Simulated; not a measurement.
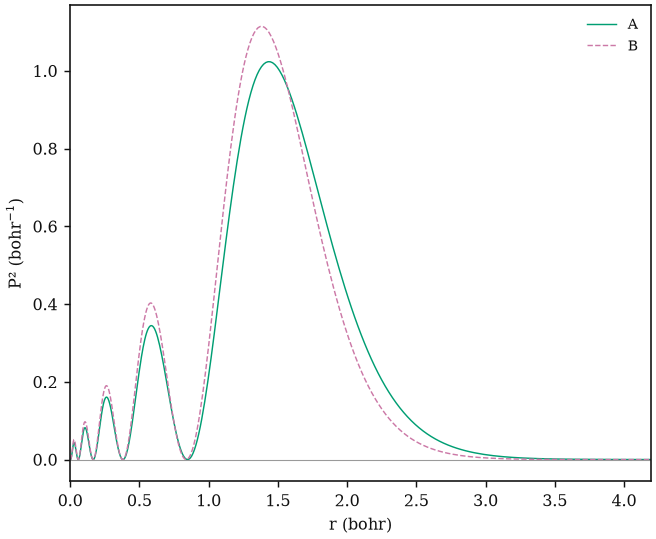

Two charge states of neptunium were computed: Np¹³⁺ in [Xe] 4f14 5d10 6s1 6p1 (high spin); Np⁹⁺ in [Xe] 4f14 5d10 6s1 6p5 (high spin). The calculation used the in-house radial solver at this level: scalar-relativistic Kohn-Sham, LDA (Slater exchange, Perdew-Wang correlation), spin-polarised, spherical densities, finite nucleus.

The plot shows P² of the 6p up orbital in both runs (large components where relativistic).

### Assign A and B.

A is Np⁹⁺ in [Xe] 4f14 5d10 6s1 6p5 (high spin) (⟨r⟩ = 1.50 bohr, eigenvalue −134.0 eV); B is Np¹³⁺ in [Xe] 4f14 5d10 6s1 6p1 (high spin) (⟨r⟩ = 1.41 bohr, eigenvalue −195.7 eV). Fewer electrons screen less, so the orbital shrinks.

Cost: two timed runs behind this needed 0.26 s of wall time each, on one thread (processor not recorded).
